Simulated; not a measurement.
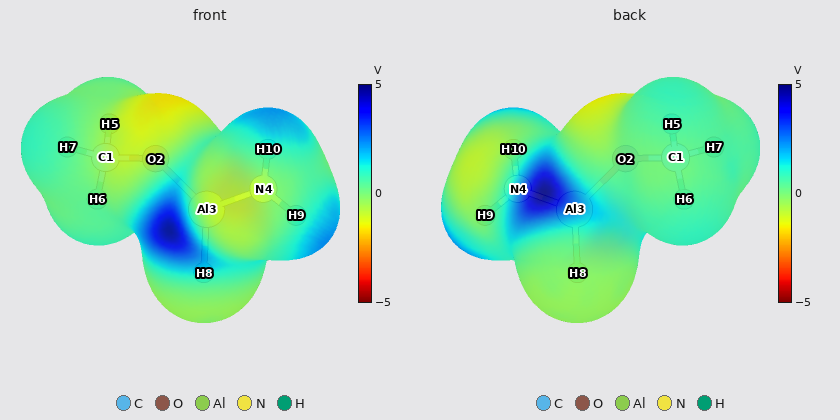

The picture shows: CH6AlNO (SMILES C[O][AlH][NH2]). The electrostatic potential painted on the density surface at 0.004 e/bohr³, seen from the front and from behind; the colour scale runs from red (negative) to blue (positive).

Geometry: PBE0-D4/def2-TZVP.

Computed with an electronic-structure code, RKS PBE0-D4/def2-TZVPP.

```xyz
10

C    -1.5999    0.2451   -1.1071
O    -0.2990    0.2974   -0.6074
Al    0.4796   -0.3453    0.7444
N     2.1921    0.0152    0.9373
H    -1.6056   -0.2036   -2.1066
H    -2.2753   -0.3427   -0.4714
H    -2.0147    1.2556   -1.1921
H    -0.2929   -1.2332    1.7975
H     2.7567   -0.3129    1.7031
H     2.7421    0.5734    0.3053
```

> Describe the electrostatic potential map.

The most negative region (about −1.6 V) lies over O2, the most positive (about +4.5 V) over Al3. O2 is a likely acceptor of a hydrogen bond.

The PBE0-D4/def2-TZVPP single point behind this (10 atoms in its input) took 5.5 s of wall time on 2 threads (processor not recorded). The command was `dft run in.yaml --threads 2 --pin off --events-out ev --progress --plain --max-ram 32768MiB --backend cpu`. The program was a development build.
